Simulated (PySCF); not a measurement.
# What a change does: single-point calculation on C3H3O2Y

System: C3H3O2Y, charge +2.
Method of run A: RKS PBE0, Y def2-SVP with ECP28, O def2-SVP, C def2-SVP, H def2-SVP; non-relativistic Hamiltonian with a scalar-relativistic core potential; density fitting (PySCF 2.14.0).

Text and figures count atoms from 1; the logs count them from 0 in places.

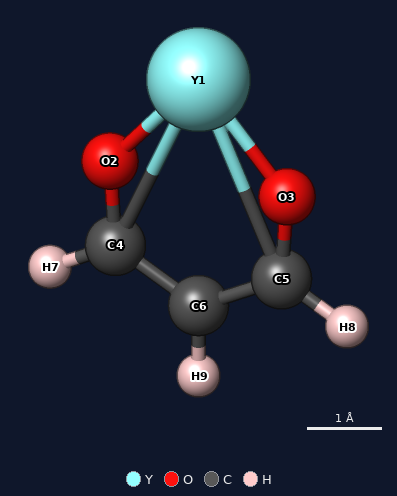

Fig. 1: The structure as given in the input (ball-and-stick view, seen at a tilt; atoms are numbered from 1 in the order of the input). Sticks mark near contacts. Bond lengths as drawn: C–C 1.39 Å, C–H 1.09 to 1.10 Å, C–O 1.30 Å, C–Y 3.10 Å and O–Y 2.02 Å.

### Input, run A
```python
mol = gto.M(atom='''
Y      0.00000     0.00000    -1.07447
O      1.29693    -0.00000     0.47567
O     -1.29693     0.00000     0.47567
C      1.21640    -0.00000     1.77610
C     -1.21640     0.00000     1.77610
C     -0.00000    -0.00000     2.45361
H      2.17641    -0.00000     2.31495
H     -2.17641     0.00000     2.31495
H     -0.00000    -0.00000     3.54649''',
    basis={'Y': 'def2-SVP', 'O': 'def2-SVP', 'C': 'def2-SVP', 'H': 'def2-SVP'},
    ecp={'Y': 'def2-SVP'},
    charge=2, spin=0)
mf = dft.RKS(mol, xc='PBE0')
mf.grids.atom_grid = (50, 194)  # f atoms: at least (60, 302), unpruned
mf = mf.density_fit()  # Y def2-universal-JKFIT, O def2-universal-JKFIT, C def2-universal-JKFIT, H def2-universal-JKFIT
mf.conv_tol = 1e-08; mf.max_cycle = 55
mf.kernel(dm0)
```

The script is an equivalent of the set-up of the self-consistent field. The run itself was carried out by a driver, which started from the orbitals of the step before it where there was one and computed the further properties.

Command:
```bash
OMP_NUM_THREADS=2 python <driver script>
```

Hardware: 2 threads of Intel Xeon (Sapphire Rapids), 16 GiB of memory available, shared host.

### Output (run A)
```
init E= -300.187819043393
  HOMO = -0.801590098229404  LUMO = -0.638417918741034  gap/eV = 4.44014
cycle= 1 E= -303.066034163737  delta_E= -2.88  |g|= 1.91  |ddm|= 3.41
  HOMO = -0.478628935224104  LUMO = -0.448509955110509  gap/eV = 0.81958
cycle= 2 E= -293.388454896338  delta_E= 9.68  |g|= 6.07  |ddm|= 5.69
  HOMO = -0.619515489160542  LUMO = -0.461285093470838  gap/eV = 4.30567
cycle= 3 E= -303.674053282581  delta_E= -10.3  |g|= 0.768  |ddm|= 5.28
  HOMO = -0.589793203241964  LUMO = -0.493007743880607  gap/eV = 2.63367
cycle= 4 E= -303.780612803577  delta_E= -0.107  |g|= 0.366  |ddm|=  1.4
  HOMO = -0.631594923122407  LUMO = -0.466641720908114  gap/eV = 4.48861
cycle= 5 E= -303.818495227822  delta_E= -0.0379  |g|= 0.06  |ddm|= 0.441
  HOMO = -0.623101713689113  LUMO = -0.460285623442971  gap/eV = 4.43045
cycle= 6 E= -303.819232209583  delta_E= -0.000737  |g|= 0.0244  |ddm|= 0.0723
  HOMO = -0.625885589074478  LUMO = -0.459494827112573  gap/eV = 4.52772
cycle= 7 E= -303.81937449289  delta_E= -0.000142  |g|= 0.00718  |ddm|= 0.0276
  HOMO = -0.625944464069136  LUMO = -0.460186433433693  gap/eV = 4.51051
cycle= 8 E= -303.819388007815  delta_E= -1.35e-05  |g|= 0.000535  |ddm|= 0.0085
  HOMO = -0.625924976128484  LUMO = -0.46016056701728  gap/eV = 4.51068
cycle= 9 E= -303.819388082756  delta_E= -7.49e-08  |g|= 0.000238  |ddm|= 0.000808
  HOMO = -0.625918783565798  LUMO = -0.460175372343572  gap/eV = 4.51011
cycle= 10 E= -303.819388096241  delta_E= -1.35e-08  |g|= 7.18e-05  |ddm|= 0.000271
  HOMO = -0.625912889880905  LUMO = -0.460174247110946  gap/eV = 4.50998
cycle= 11 E= -303.819388097576  delta_E= -1.33e-09  |g|= 1.47e-05  |ddm|= 8.01e-05
  HOMO = -0.62591265937419  LUMO = -0.460175360638943  gap/eV = 4.50994
Extra cycle  E= -303.819388097498  delta_E= 7.8e-11  |g|= 2.59e-05  |ddm|= 3.18e-05
converged SCF energy = -303.819388097498
```

For run B the input was changed thus:
```diff
-Y      0.00000     0.00000    -1.07447
-O      1.29693    -0.00000     0.47567
-O     -1.29693     0.00000     0.47567
-C      1.21640    -0.00000     1.77610
-C     -1.21640     0.00000     1.77610
-C     -0.00000    -0.00000     2.45361
-H      2.17641    -0.00000     2.31495
-H     -2.17641     0.00000     2.31495
-H     -0.00000    -0.00000     3.54649''',
+Y      0.00000     0.00000     0.00000
+O      1.40000     0.00000     1.94940
+O     -1.40000     0.00000     1.94940
+C      1.24000     0.00000     3.20940
+C     -1.24000     0.00000     3.20940
+C      0.00000     0.00000     3.86940
+H      2.17000     0.00000     3.80940
+H     -2.17000     0.00000     3.80940
+H      0.00000     0.00000     4.94940''',
```

Predict how the results change.

With the same method and basis, run B lies 42.3 kcal/mol higher. The HOMO goes from −17.03 to −15.75 eV. The LUMO goes from −12.52 to −13.17 eV. The SCF takes 13 iterations against 11. On the same kind of shared host run B took about 1.5 times as long.

### Output (run B)
```
init E= -300.101320730421
  HOMO = -0.773516512128438  LUMO = -0.608722049729462  gap/eV = 4.48429
cycle= 1 E= -302.996651218617  delta_E= -2.9  |g|= 1.84  |ddm|= 3.34
  HOMO = -0.538892344026254  LUMO = -0.450712217335101  gap/eV = 2.39950
cycle= 2 E= -282.169523954326  delta_E= 20.8  |g|= 6.94  |ddm|= 6.94
  HOMO = -0.551085463580776  LUMO = -0.401923086218073  gap/eV = 4.05892
cycle= 3 E= -303.472395866433  delta_E= -21.3  |g|= 1.08  |ddm|= 6.78
  HOMO = -0.545614492380874  LUMO = -0.542775946278996  gap/eV = 0.07724
cycle= 4 E= -303.014654280027  delta_E= 0.458  |g|= 1.36  |ddm|=  2.6
  HOMO = -0.576291457719087  LUMO = -0.474338857680546  gap/eV = 2.77427
cycle= 5 E= -303.739740452008  delta_E= -0.725  |g|=  0.2  |ddm|= 1.84
  HOMO = -0.568408668703331  LUMO = -0.488111650484325  gap/eV = 2.18499
cycle= 6 E= -303.749491914733  delta_E= -0.00975  |g|= 0.0968  |ddm|= 0.334
  HOMO = -0.578480612644423  LUMO = -0.486654182260191  gap/eV = 2.49872
cycle= 7 E= -303.751964568571  delta_E= -0.00247  |g|= 0.0152  |ddm|= 0.0916
  HOMO = -0.578319383589797  LUMO = -0.483882433212456  gap/eV = 2.56976
cycle= 8 E= -303.75204811991  delta_E= -8.36e-05  |g|= 0.00312  |ddm|= 0.0212
  HOMO = -0.578794762762207  LUMO = -0.484049386885738  gap/eV = 2.57815
cycle= 9 E= -303.752052131695  delta_E= -4.01e-06  |g|= 0.000436  |ddm|= 0.00523
  HOMO = -0.578762747450206  LUMO = -0.484022520036014  gap/eV = 2.57801
cycle= 10 E= -303.752052302  delta_E= -1.7e-07  |g|= 0.000537  |ddm|= 0.00221
  HOMO = -0.578732694735429  LUMO = -0.484057895952917  gap/eV = 2.57623
cycle= 11 E= -303.752052389682  delta_E= -8.77e-08  |g|= 0.000278  |ddm|= 0.000565
  HOMO = -0.578713618916385  LUMO = -0.484105685764083  gap/eV = 2.57441
cycle= 12 E= -303.752052425162  delta_E= -3.55e-08  |g|= 1.19e-05  |ddm|= 0.000599
  HOMO = -0.57871374942701  LUMO = -0.484104824135006  gap/eV = 2.57444
cycle= 13 E= -303.752052425213  delta_E= -5.08e-11  |g|= 1.49e-06  |ddm|= 2.54e-05
  HOMO = -0.578713843350602  LUMO = -0.484104721372561  gap/eV = 2.57445
Extra cycle  E= -303.752052425214  delta_E= -1.25e-12  |g|= 9.86e-07  |ddm|= 3.76e-06
converged SCF energy = -303.752052425214
```

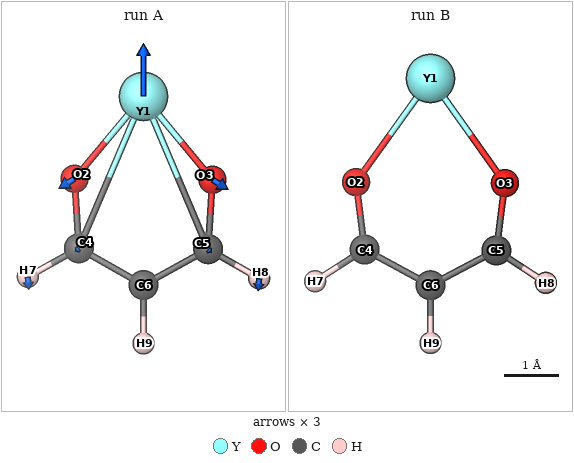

Fig. 2: The two input geometries at one scale (ball-and-stick view, seen on its broad side). The blue arrows on the first give the shifts of the atoms after the best rigid fit, magnified 3 times. The atom that moves furthest after the best rigid fit is Y1 (0.34 Å). Largest moves by element: Y 0.34 Å, O 0.12 Å, H 0.08 Å, C 0.03 Å. Among the contacts that change: Y1–O2 2.021 → 2.400 Å, Y1–C4 3.099 → 3.441 Å, O2–C4 1.303 → 1.270 Å, C6–H9 1.093 → 1.080 Å.

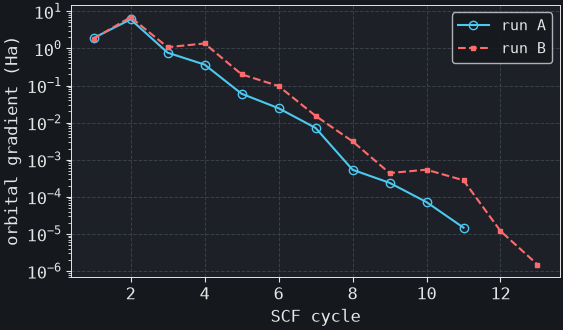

Fig. 3: Convergence of the two runs: orbital gradient against the SCF cycle. Run A takes 11 cycles in all, and run B takes 13.

### The two runs side by side

| quantity | run A | run B |
| --- | --- | --- |
| outcome | converged | converged |
| total energy (hartree) | −303.819388 | −303.752052 |
| HOMO (eV) | −17.03 | −15.75 |
| LUMO (eV) | −12.52 | −13.17 |
| SCF iterations | 11 | 13 |
| basis functions | 116 | 116 |
| wall time (shared host) | 2.3 s | 3.4 s |
